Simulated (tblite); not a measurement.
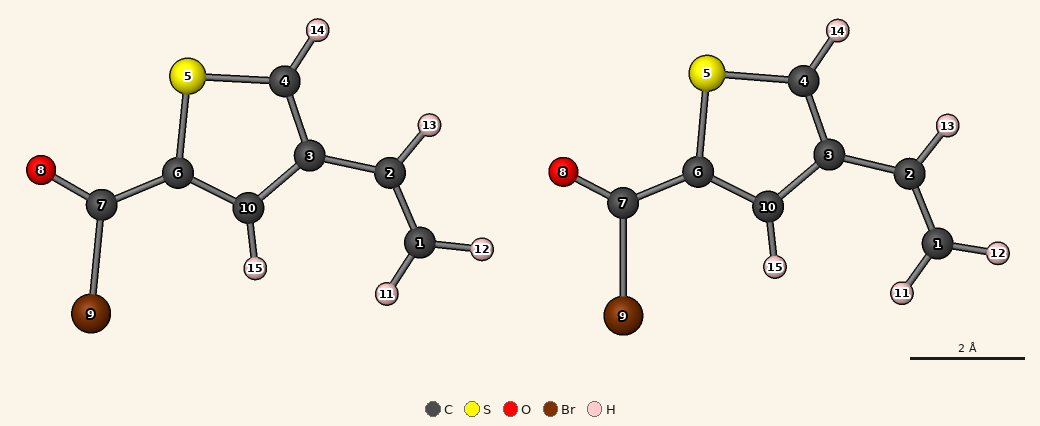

Two geometries of C$_{7}$H$_{5}$BrOS, drawn at one scale. One is the start of a relaxation, the other its converged end. The picture is a ball-and-stick view, seen at a tilt.

Theory: tblite 0.8.0, GFN2-xTB geometry optimisation, gas phase. 

Which of the two is the end point?

The right one is the relaxed one. After 38 geometry steps the energy has fallen by 0.176 eV. The atom that moves furthest after the best rigid fit is Br9 (0.22 Å). By element the largest moves are Br 0.22 Å, H 0.10 Å, S 0.05 Å, O 0.05 Å, C 0.04 Å. Near-neighbour distances that change, for instance: C7–Br9 1.929 → 1.990 Å, C7–O8 1.231 → 1.186 Å, S5–C6 1.715 → 1.747 Å, C6–C7 1.453 → 1.428 Å. Bond angles that change, for instance: C6–C7–Br9 118.2° → 112.4°, O8–C7–Br9 114.5° → 117.8°, C1–C2–H13 117.2° → 120.0°.
